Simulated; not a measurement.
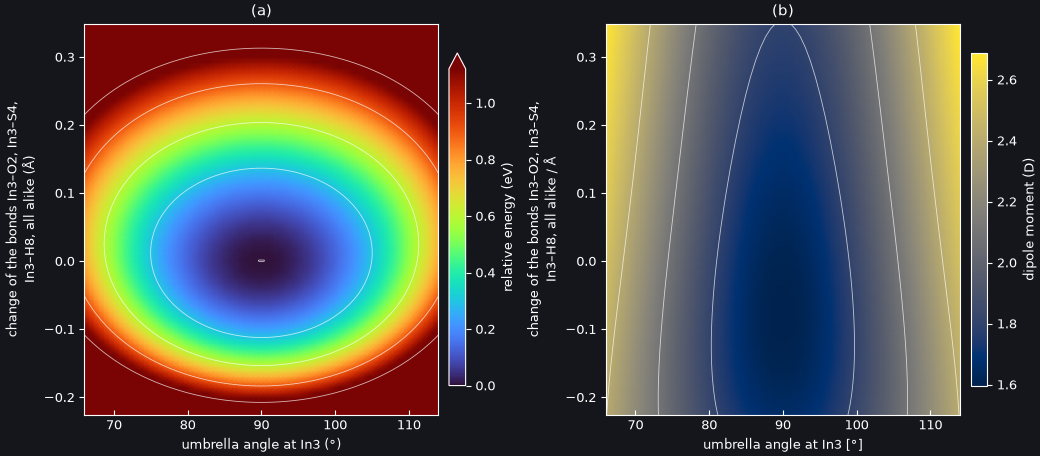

CH₅InOS, SMILES C[O][InH][SH]. 
- First axis: umbrella angle at In3 (between each of its bonds and their common axis; 90 is planar). Second axis: change of the bonds In3–O2, In3–S4, In3–H8, all alike.
- Nothing is relaxed (all other coordinates rigid).
- Grid: 11 × 11 points.
- Points are written as (first, second).
- Energies: eV, counted from the lowest grid point.
- Theory: RKS PBE-D4/def2-SVP.

Panel (a) is the energy and panel (b) the computed dipole moment on the same grid.

The picture shows a smooth colour map with a few white contour lines, one colour for all values above the top of the scale. Between grid points the surface is interpolated.

**How does the dipole moment vary over the map, and what is it at the lowest grid point?**

Leaving out the highest fifth of the energies, it runs from 1.60 D at (90.0°, −0.053 Å) to 2.63 D at (114.0°, 0.234 Å). At the lowest grid point, (90.0°, 0.004 Å), it is 1.61 D.

| second ↓, first → | 66.0 | 70.8 | 75.6 | 80.4 | 85.2 | 90.0 | 94.8 | 99.6 | 104.4 | 109.2 | 114.0 |
| --- | --- | --- | --- | --- | --- | --- | --- | --- | --- | --- | --- |
| 0.349 | 2.69 | 2.46 | 2.22 | 2.01 | 1.85 | 1.80 | 1.85 | 2.01 | 2.22 | 2.46 | 2.69 |
| 0.292 | 2.66 | 2.43 | 2.19 | 1.98 | 1.82 | 1.76 | 1.82 | 1.98 | 2.19 | 2.43 | 2.66 |
| 0.234 | 2.63 | 2.40 | 2.16 | 1.94 | 1.79 | 1.73 | 1.79 | 1.95 | 2.16 | 2.40 | 2.63 |
| 0.177 | 2.60 | 2.37 | 2.13 | 1.91 | 1.76 | 1.70 | 1.76 | 1.91 | 2.13 | 2.37 | 2.60 |
| 0.119 | 2.57 | 2.34 | 2.10 | 1.88 | 1.72 | 1.66 | 1.72 | 1.88 | 2.10 | 2.34 | 2.57 |
| 0.062 | 2.54 | 2.31 | 2.07 | 1.85 | 1.69 | 1.64 | 1.69 | 1.85 | 2.07 | 2.31 | 2.54 |
| 0.004 | 2.51 | 2.28 | 2.04 | 1.83 | 1.67 | 1.61 | 1.67 | 1.83 | 2.04 | 2.28 | 2.51 |
| −0.053 | 2.48 | 2.25 | 2.02 | 1.81 | 1.65 | 1.60 | 1.65 | 1.81 | 2.02 | 2.25 | 2.48 |
| −0.111 | 2.45 | 2.23 | 2.00 | 1.80 | 1.65 | 1.60 | 1.65 | 1.80 | 2.00 | 2.23 | 2.45 |
| −0.168 | 2.42 | 2.21 | 1.99 | 1.80 | 1.67 | 1.62 | 1.67 | 1.80 | 1.99 | 2.21 | 2.42 |
| −0.226 | 2.40 | 2.20 | 2.00 | 1.82 | 1.70 | 1.66 | 1.70 | 1.82 | 2.00 | 2.20 | 2.40 |

Cost: the run behind this (9 atoms in its input) took 14 min of wall time on one thread of Arm Neoverse V1. Command: `dft run input.yaml --threads 1 --pin off --max-ram 2560MiB --backend cpu --events-out ev --progress --plain --runs-dir out`. The host was shared with other jobs. The program was a development build.
